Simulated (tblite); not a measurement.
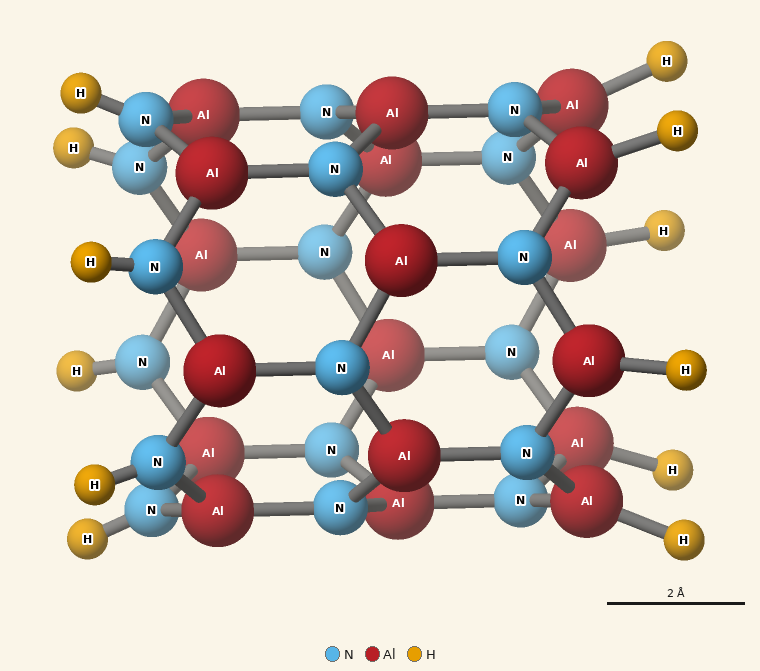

**Figure 1.** The starting structure (ball-and-stick view, seen at a tilt). Sticks mark near contacts. Bond lengths as drawn: Al–H 1.53 to 1.54 Å, Al–N 1.78 to 1.81 Å and H–N 1.04 Å.

## Al₁₈N₁₈H₁₂: geometry relaxation (part 1 of 4)

Al₁₈N₁₈H₁₂ ((6,0) AlN nanotube piece), computed with GFN2-xTB geometry optimisation, gas phase (tblite 0.8.0).

## Output
```
step      E/eV     max force
  0   -2155.52782    1.714
  1   -2155.91099    0.970
  2   -2156.42626    1.460
  3   -2156.94404    0.994
  4   -2157.07757    0.630
  5   -2157.13071    0.328
  6   -2157.17526    0.341
  7   -2157.20225    0.366
  8   -2157.23444    0.268
  9   -2157.25864    0.188
 10   -2157.28087    0.267
 11   -2157.29597    0.219
 12   -2157.30406    0.142
 13   -2157.30843    0.094
 14   -2157.31324    0.151
 15   -2157.32084    0.197
 16   -2157.33057    0.224
 17   -2157.33786    0.148
 18   -2157.34077    0.060
 19   -2157.34204    0.058
 20   -2157.34341    0.095
 21   -2157.34526    0.120
 22   -2157.34705    0.098
 23   -2157.34828    0.059
 24   -2157.34926    0.066
 25   -2157.35074    0.090
 26   -2157.35360    0.164
 27   -2157.35892    0.229
 28   -2157.36707    0.232
 29   -2157.37751    0.211
 30   -2157.39253    0.269
 31   -2157.41639    0.401
 32   -2157.45291    0.533
 33   -2157.51710    0.712
 34   -2157.61352    0.728
 35   -2157.68793    0.693
 36   -2157.82153    0.409
 37   -2157.89239    0.504
 38   -2158.02670    0.466
 39   -2158.16233    0.622
 40   -2158.28077    0.501
 41   -2158.44326    0.633
 42   -2158.50596    0.663
 43   -2158.61472    0.452
 44   -2158.71614    0.362
 45   -2158.73287    0.253
 46   -2158.75032    0.220
 47   -2158.76063    0.174
 48   -2158.76736    0.134
 49   -2158.77309    0.105
 50   -2158.77595    0.100
 51   -2158.77864    0.086
 52   -2158.78132    0.111
 53   -2158.78400    0.115
 54   -2158.78653    0.086
 55   -2158.78876    0.069
 56   -2158.79062    0.089
 57   -2158.79227    0.098
 58   -2158.79397    0.075
 59   -2158.79597    0.088
 60   -2158.79834    0.087
 61   -2158.80091    0.114
 62   -2158.80332    0.120
 63   -2158.80531    0.084
 64   -2158.80689    0.064
 65   -2158.80831    0.077
 66   -2158.80988    0.088
 67   -2158.81147    0.069
 68   -2158.81265    0.043
 69   -2158.81331    0.051
 70   -2158.81368    0.050
 71   -2158.81393    0.033
 72   -2158.81407    0.014
```

## Trajectory as extended XYZ (Å, eV, eV/Å), 17 of the 24 frames kept, from step=0 to step=72
```
48
Properties=species:S:1:pos:R:3:forces:R:3 step=0 energy=-2155.52782
N     2.5881    1.4896   -0.5096    0.8190   0.6440  -0.1860
Al    2.5800    1.4940   -2.3183   -0.3910  -0.4960  -0.0510
N     1.4966    2.5809   -3.2121    0.4570   1.3720  -0.9210
N    -0.0007    2.9872   -0.5142    0.0220   1.0330   0.0760
Al   -0.0010    2.9816   -2.3080    0.0090  -0.6620  -0.4990
N    -1.4947    2.5827   -3.2157   -0.5290   1.2380  -0.7330
N    -2.5831    1.4931   -0.5113   -0.8920   0.5130  -0.0130
Al   -2.5798    1.4941   -2.3099    0.4670  -0.4430  -0.3420
N    -2.9801   -0.0021   -3.2135   -1.3420   0.0990  -0.7230
N    -2.5860   -1.4922   -0.5064   -0.9000  -0.5360  -0.1800
Al   -2.5853   -1.4926   -2.3135    0.5520   0.3000  -0.1390
N    -1.4939   -2.5852   -3.2131   -0.6090  -1.1570  -0.6460
N    -0.0034   -2.9821   -0.5030    0.1910  -1.0890  -0.3370
Al    0.0022   -2.9834   -2.3141   -0.1150   0.6330  -0.0980
N     1.4892   -2.5781   -3.2129    0.7200  -1.1730  -0.7600
N     2.5813   -1.4908   -0.5017    0.9450  -0.5220  -0.2830
Al    2.5836   -1.4895   -2.3105   -0.5560   0.2760  -0.1120
N     2.9817   -0.0034   -3.2141    1.3420   0.0860  -0.7020
Al    2.9822    0.0018    0.3962   -0.5580  -0.0160  -0.0400
Al    2.5860    1.4923    3.1015    0.0660   0.1090  -0.1720
N     1.4891    2.5870    2.1986    0.4100   0.4870   0.3060
Al    1.4905    2.5847    0.3935   -0.2500  -0.5560  -0.0150
Al    0.0034    2.9874    3.1054   -0.2260   0.0600  -0.2580
N    -1.4956    2.5789    2.1956   -0.1330   0.6130   0.4650
Al   -1.4909    2.5858    0.3946    0.2790  -0.5250  -0.0200
Al   -2.5893    1.4905    3.1013   -0.0970   0.1370  -0.0520
N    -2.9821    0.0023    2.1964   -0.6590  -0.0600   0.3230
Al   -2.9834    0.0006    0.3949    0.5870   0.0310  -0.0310
Al   -2.5826   -1.4910    3.0968   -0.1670  -0.0440  -0.0450
N    -1.4903   -2.5828    2.2005   -0.3630  -0.5540   0.1830
Al   -1.4878   -2.5826    0.3926    0.1220   0.5500   0.1670
Al   -0.0019   -2.9815    3.0990    0.0890  -0.1730  -0.0230
N     1.4904   -2.5831    2.1952    0.3320  -0.5390   0.4350
Al    1.4935   -2.5845    0.3974   -0.3660   0.4580  -0.0540
Al    2.5844   -1.4896    3.0955    0.1210  -0.1180  -0.0180
N     2.9833    0.0022    2.1942    0.6360   0.0260   0.4220
H     1.7013    2.9482   -4.1680   -0.2730  -0.4810   0.9640
H    -1.7012    2.9506   -4.1665    0.2450  -0.4430   0.8500
H    -3.4031   -0.0039   -4.1640    0.5100   0.0130   0.8560
H    -1.7069   -2.9447   -4.1627    0.2440   0.3960   0.7690
H     1.7020   -2.9504   -4.1601   -0.2450   0.4400   0.8280
H     3.4101   -0.0056   -4.1602   -0.4890   0.0030   0.7950
H     3.1285    1.8044    4.5031   -0.0210  -0.0110   0.0340
H     0.0026    3.6063    4.5049   -0.0020   0.0020   0.0840
H    -3.1273    1.8051    4.5091    0.0360  -0.0230  -0.0150
H    -3.1255   -1.8018    4.5033    0.0360   0.0220  -0.0080
H     0.0024   -3.6067    4.5061    0.0000   0.0460  -0.0160
H     3.1233   -1.8008    4.5090   -0.0540   0.0350  -0.0630
48
Properties=species:S:1:pos:R:3:forces:R:3 step=1 energy=-2155.91099
N     2.5998    1.4988   -0.5122    0.7640   0.5210  -0.1170
Al    2.5744    1.4869   -2.3190   -0.4730  -0.3160  -0.2840
N     1.5032    2.6005   -3.2253    0.3110   0.6870   0.4310
N    -0.0004    3.0019   -0.5131    0.0140   0.9260  -0.0420
Al   -0.0008    2.9722   -2.3151    0.0240  -0.5840  -0.4220
N    -1.5023    2.6004   -3.2262   -0.3470   0.6770   0.4140
N    -2.5958    1.5005   -0.5115   -0.8080   0.4610  -0.0730
Al   -2.5731    1.4878   -2.3148    0.4810  -0.3220  -0.3810
N    -2.9993   -0.0006   -3.2238   -0.7690   0.0180   0.4060
N    -2.5989   -1.4999   -0.5090   -0.8090  -0.4670  -0.1270
Al   -2.5774   -1.4883   -2.3154    0.5110   0.2930  -0.2960
N    -1.5026   -2.6017   -3.2224   -0.3720  -0.6700   0.4150
N    -0.0006   -2.9977   -0.5078    0.0410  -0.9510  -0.1790
Al    0.0006   -2.9743   -2.3155   -0.0290   0.5880  -0.2970
N     1.4994   -2.5949   -3.2238    0.3830  -0.6590   0.4400
N     2.5948   -1.4983   -0.5057    0.8290  -0.4750  -0.1670
Al    2.5756   -1.4856   -2.3121   -0.5160   0.2680  -0.3120
N     3.0009   -0.0022   -3.2242    0.7670   0.0250   0.4170
Al    2.9742    0.0015    0.3956   -0.5160   0.0070   0.0110
Al    2.5869    1.4938    3.0990    0.1140   0.1170  -0.0760
N     1.4950    2.5939    2.2030    0.3180   0.4820   0.1840
Al    1.4869    2.5767    0.3933   -0.2410  -0.4780   0.0460
Al    0.0002    2.9882    3.1017   -0.0630   0.1240  -0.1290
N    -1.4975    2.5876    2.2022   -0.2370   0.5280   0.2490
Al   -1.4869    2.5783    0.3944    0.2630  -0.4640   0.0510
Al   -2.5907    1.4924    3.1005   -0.1160   0.1210  -0.0410
N    -2.9915    0.0014    2.2011   -0.6050  -0.0180   0.2060
Al   -2.9750    0.0010    0.3945    0.5300   0.0060   0.0170
Al   -2.5850   -1.4917    3.0961   -0.1630  -0.0790  -0.0220
N    -1.4955   -2.5908    2.2031   -0.3070  -0.5130   0.1700
Al   -1.4861   -2.5748    0.3950    0.2160   0.4660   0.0660
Al   -0.0006   -2.9840    3.0987    0.0270  -0.1800  -0.0190
N     1.4951   -2.5908    2.2014    0.3080  -0.5070   0.2500
Al    1.4883   -2.5780    0.3966   -0.2880   0.4440   0.0120
Al    2.5861   -1.4913    3.0953    0.1530  -0.0940   0.0030
N     2.9924    0.0026    2.2003    0.5900  -0.0100   0.2510
H     1.6974    2.9413   -4.1542   -0.0270  -0.0450  -0.1790
H    -1.6977    2.9443   -4.1543    0.0270  -0.0550  -0.1580
H    -3.3959   -0.0038   -4.1518    0.0640   0.0090  -0.1500
H    -1.7035   -2.9391   -4.1517    0.0370   0.0450  -0.1640
H     1.6985   -2.9441   -4.1482   -0.0180   0.0430  -0.1920
H     3.4031   -0.0055   -4.1488   -0.0500   0.0010  -0.1810
H     3.1282    1.8043    4.5036   -0.0300  -0.0170   0.0090
H     0.0026    3.6063    4.5061   -0.0040  -0.0200   0.0360
H    -3.1268    1.8047    4.5089    0.0340  -0.0230  -0.0130
H    -3.1250   -1.8015    4.5031    0.0360   0.0200  -0.0050
H     0.0024   -3.6060    4.5059   -0.0020   0.0420  -0.0080
H     3.1225   -1.8003    4.5081   -0.0480   0.0290  -0.0480
48
Properties=species:S:1:pos:R:3:forces:R:3 step=3 energy=-2156.94404
N     2.6832    1.5558   -0.5264    0.1610  -0.0710   0.1000
Al    2.5267    1.4521   -2.3390   -0.1060   0.2940   0.1460
N     1.5427    2.6893   -3.2047    0.3990  -0.0680   0.9070
N     0.0010    3.1027   -0.5177   -0.0140   0.0620  -0.1990
Al    0.0008    2.9111   -2.3519   -0.0440   0.1560   0.6970
N    -1.5457    2.6863   -3.2043   -0.2680   0.0610   0.8160
N    -2.6839    1.5509   -0.5201   -0.0840   0.0550  -0.1210
Al   -2.5234    1.4534   -2.3466    0.0230   0.2400   0.4680
N    -3.0962    0.0019   -3.2019   -0.2000  -0.1510   0.7980
N    -2.6872   -1.5510   -0.5239   -0.0880  -0.0280   0.0830
Al   -2.5239   -1.4580   -2.3380   -0.0570  -0.0330   0.2310
N    -1.5496   -2.6861   -3.2000   -0.1710  -0.1290   0.7690
N     0.0052   -3.1017   -0.5289   -0.2230  -0.0480   0.2590
Al   -0.0036   -2.9129   -2.3377    0.1280  -0.0720   0.1610
N     1.5486   -2.6792   -3.2014    0.0100  -0.1750   0.8420
N     2.6855   -1.5499   -0.5252    0.0510  -0.0490   0.1910
Al    2.5219   -1.4574   -2.3358    0.0880   0.0160   0.1670
N     3.0981    0.0011   -3.2022    0.1840  -0.1070   0.8060
Al    2.9175    0.0019    0.3954   -0.1320   0.0230  -0.0200
Al    2.6000    1.5063    3.0896    0.2500   0.0600   0.0700
N     1.5300    2.6469    2.2233   -0.0350   0.2330  -0.2460
Al    1.4601    2.5242    0.3965   -0.1240  -0.0450  -0.0310
Al   -0.0066    3.0024    3.0871    0.3320   0.2920   0.1760
N    -1.5236    2.6458    2.2296   -0.3490   0.0990  -0.4160
Al   -1.4579    2.5271    0.3977    0.0870  -0.0940  -0.0310
Al   -2.6041    1.5055    3.0953   -0.1930   0.0200  -0.0830
N    -3.0578   -0.0004    2.2236   -0.1650   0.0880  -0.2260
Al   -2.9167    0.0018    0.3950    0.1170  -0.0380  -0.0230
Al   -2.6032   -1.5004    3.0927   -0.1330  -0.1380  -0.0800
N    -1.5293   -2.6471    2.2211   -0.0360  -0.1580  -0.0610
Al   -1.4632   -2.5234    0.4018    0.2430   0.0350  -0.2650
Al    0.0025   -3.0042    3.0957   -0.1110  -0.1740  -0.1120
N     1.5289   -2.6463    2.2291    0.0950  -0.1720  -0.3500
Al    1.4563   -2.5293    0.3963    0.0240   0.1640  -0.0040
Al    2.6029   -1.5020    3.0944    0.1790  -0.0410  -0.0910
N     3.0571    0.0020    2.2278    0.1770  -0.0370  -0.3330
H     1.6896    2.9273   -4.1557    0.0960   0.1440  -0.9040
H    -1.6903    2.9302   -4.1552   -0.0860   0.1430  -0.8620
H    -3.3798   -0.0028   -4.1525   -0.1700  -0.0050  -0.8760
H    -1.6948   -2.9263   -4.1532   -0.0670  -0.1270  -0.8030
H     1.6915   -2.9306   -4.1511    0.0780  -0.1330  -0.8340
H     3.3880   -0.0054   -4.1518    0.1560  -0.0010  -0.8280
H     3.1249    1.8025    4.5049   -0.0400  -0.0170  -0.0200
H     0.0022    3.6041    4.5101   -0.0060  -0.0720  -0.0870
H    -3.1230    1.8023    4.5077    0.0170  -0.0100   0.0250
H    -3.1211   -1.7993    4.5030    0.0140   0.0030   0.0510
H     0.0022   -3.6015    4.5054   -0.0080   0.0100   0.0590
H     3.1173   -1.7972    4.5034    0.0010  -0.0060   0.0840
48
Properties=species:S:1:pos:R:3:forces:R:3 step=4 energy=-2157.07757
N     2.7059    1.5684   -0.5281   -0.0590  -0.1560   0.1830
Al    2.5141    1.4486   -2.3396    0.1040   0.2420   0.2190
N     1.5604    2.7126   -3.1906    0.2760   0.0660   0.2620
N     0.0011    3.1279   -0.5218   -0.0150  -0.1610  -0.0200
Al    0.0003    2.8995   -2.3477   -0.0130   0.2700   0.5690
N    -1.5621    2.7107   -3.1903   -0.2030   0.1530   0.1940
N    -2.7063    1.5640   -0.5240    0.1290  -0.0610   0.0390
Al   -2.5115    1.4494   -2.3450   -0.1660   0.1910   0.4350
N    -3.1260    0.0001   -3.1882   -0.2250  -0.0620   0.2150
N    -2.7098   -1.5639   -0.5260    0.1180   0.0780   0.1780
Al   -2.5123   -1.4516   -2.3380   -0.1970  -0.1010   0.2800
N    -1.5652   -2.7110   -3.1862   -0.1540  -0.1830   0.1700
N     0.0031   -3.1275   -0.5297   -0.1380   0.1720   0.2870
Al   -0.0026   -2.8997   -2.3388    0.0580  -0.2260   0.2480
N     1.5621   -2.7051   -3.1870    0.0810  -0.2120   0.1920
N     2.7081   -1.5631   -0.5267   -0.1430   0.0760   0.2420
Al    2.5109   -1.4505   -2.3371    0.2110  -0.0760   0.2510
N     3.1276    0.0002   -3.1882    0.2250  -0.0450   0.2040
Al    2.9016    0.0023    0.3947    0.0050   0.0040  -0.0640
Al    2.6076    1.5103    3.0882    0.2070   0.0470  -0.0410
N     1.5380    2.6637    2.2239   -0.0260   0.0810  -0.2490
Al    1.4514    2.5107    0.3962   -0.0400   0.0530  -0.1020
Al   -0.0028    3.0110    3.0863    0.1440   0.2390   0.0440
N    -1.5358    2.6618    2.2293   -0.1340   0.0300  -0.3480
Al   -1.4495    2.5131    0.3975    0.0010   0.0100  -0.0980
Al   -2.6108    1.5091    3.0924   -0.1800   0.0210  -0.1180
N    -3.0767    0.0005    2.2252   -0.0310   0.0450  -0.2500
Al   -2.9007    0.0014    0.3944   -0.0170  -0.0200  -0.0680
Al   -2.6100   -1.5048    3.0902   -0.1280  -0.1040  -0.1380
N    -1.5382   -2.6634    2.2241    0.0060  -0.0360  -0.1600
Al   -1.4538   -2.5103    0.3989    0.1090  -0.0580  -0.2150
Al    0.0015   -3.0122    3.0928   -0.0570  -0.1600  -0.1520
N     1.5387   -2.6627    2.2298    0.0190  -0.0470  -0.3360
Al    1.4489   -2.5148    0.3958    0.0620   0.0300  -0.0540
Al    2.6101   -1.5054    3.0923    0.1410  -0.0590  -0.1570
N     3.0758    0.0014    2.2288    0.0390   0.0020  -0.3340
H     1.6882    2.9242   -4.1665    0.0000  -0.0070  -0.2790
H    -1.6889    2.9273   -4.1659    0.0050  -0.0090  -0.2540
H    -3.3766   -0.0027   -4.1634    0.0070  -0.0020  -0.2730
H    -1.6929   -2.9237   -4.1634    0.0160   0.0160  -0.2200
H     1.6900   -2.9277   -4.1617   -0.0110   0.0210  -0.2270
H     3.3849   -0.0054   -4.1626   -0.0210   0.0050  -0.2300
H     3.1234    1.8018    4.5050   -0.0290  -0.0080   0.0030
H     0.0020    3.6023    4.5097   -0.0020  -0.0550  -0.0550
H    -3.1218    1.8015    4.5079    0.0150  -0.0080   0.0290
H    -3.1199   -1.7987    4.5039    0.0100   0.0030   0.0520
H     0.0020   -3.6002    4.5064   -0.0060   0.0090   0.0550
H     3.1161   -1.7966    4.5039    0.0070  -0.0070   0.0930
48
Properties=species:S:1:pos:R:3:forces:R:3 step=6 energy=-2157.17526
N     2.7091    1.5648   -0.5186   -0.0870  -0.0220   0.0870
Al    2.5182    1.4576   -2.3290    0.2260  -0.0080   0.0450
N     1.5779    2.7271   -3.1788   -0.0340   0.2330  -0.1480
N     0.0004    3.1273   -0.5207   -0.0100  -0.0660   0.2090
Al   -0.0004    2.9101   -2.3228    0.0150   0.1580  -0.1770
N    -1.5764    2.7283   -3.1796   -0.0180   0.1810  -0.1050
N    -2.7063    1.5646   -0.5205    0.0730  -0.0480   0.1790
Al   -2.5179    1.4566   -2.3256   -0.1880   0.0200  -0.0810
N    -3.1482   -0.0021   -3.1772   -0.1680   0.0610  -0.1140
N    -2.7103   -1.5638   -0.5165    0.0780   0.0320   0.1080
Al   -2.5197   -1.4554   -2.3250   -0.1670  -0.0880   0.0110
N    -1.5778   -2.7296   -3.1762   -0.0630  -0.1630  -0.1010
N    -0.0026   -3.1267   -0.5158    0.0920   0.0640   0.0380
Al   -0.0007   -2.9083   -2.3271   -0.0500  -0.1920   0.0460
N     1.5721   -2.7252   -3.1766    0.1240  -0.1510  -0.1190
N     2.7077   -1.5630   -0.5147   -0.0620   0.0470   0.0600
Al    2.5190   -1.4533   -2.3254    0.1540  -0.1080   0.0400
N     3.1497   -0.0012   -3.1770    0.1780   0.0440  -0.1110
Al    2.8975    0.0024    0.3909    0.0530  -0.0140  -0.0330
Al    2.6203    1.5144    3.0830    0.0780   0.0580  -0.2100
N     1.5402    2.6721    2.2122    0.0460  -0.0300  -0.0330
Al    1.4475    2.5092    0.3905    0.0510   0.0350  -0.0480
Al    0.0027    3.0255    3.0848   -0.1180   0.0830  -0.2340
N    -1.5439    2.6685    2.2135    0.0940   0.0220   0.0090
Al   -1.4473    2.5095    0.3920   -0.0400   0.0370  -0.0470
Al   -2.6222    1.5121    3.0841   -0.0850   0.0800  -0.1580
N    -3.0839    0.0023    2.2133    0.0000  -0.0370  -0.0630
Al   -2.8970    0.0007    0.3904   -0.0540   0.0190  -0.0320
Al   -2.6194   -1.5114    3.0810   -0.1090  -0.0420  -0.1590
N    -1.5409   -2.6700    2.2158   -0.0160   0.0130  -0.1270
Al   -1.4472   -2.5091    0.3888   -0.1030  -0.0200   0.0650
Al   -0.0007   -3.0235    3.0831    0.0430  -0.1190  -0.1470
N     1.5424   -2.6698    2.2142   -0.0110   0.0060  -0.0280
Al    1.4493   -2.5095    0.3924   -0.0050  -0.0570  -0.0410
Al    2.6197   -1.5102    3.0822    0.0840  -0.0700  -0.1670
N     3.0832    0.0017    2.2132   -0.0070   0.0190  -0.0390
H     1.6865    2.9209   -4.1766   -0.0720  -0.1220   0.3100
H    -1.6872    2.9242   -4.1763    0.0700  -0.1220   0.2940
H    -3.3731   -0.0027   -4.1741    0.1420   0.0030   0.3000
H    -1.6906   -2.9206   -4.1728    0.0670   0.1110   0.2630
H     1.6881   -2.9241   -4.1713   -0.0680   0.1170   0.2650
H     3.3809   -0.0051   -4.1719   -0.1400   0.0070   0.2820
H     3.1215    1.8012    4.5055   -0.0180  -0.0050  -0.0030
H     0.0018    3.5992    4.5074    0.0010  -0.0120   0.0110
H    -3.1205    1.8008    4.5092    0.0230  -0.0120  -0.0230
H    -3.1189   -1.7983    4.5065    0.0230   0.0140  -0.0250
H     0.0016   -3.5991    4.5091    0.0000   0.0290  -0.0300
H     3.1159   -1.7965    4.5083   -0.0200   0.0140  -0.0200
```

Time and hardware: the GFN2-xTB geometry optimisation behind this (48 atoms in its input) took 15 s on 4 threads of Arm Neoverse N1, with a peak memory of 0.16 GiB. The host was shared with other jobs, which can slow a run.
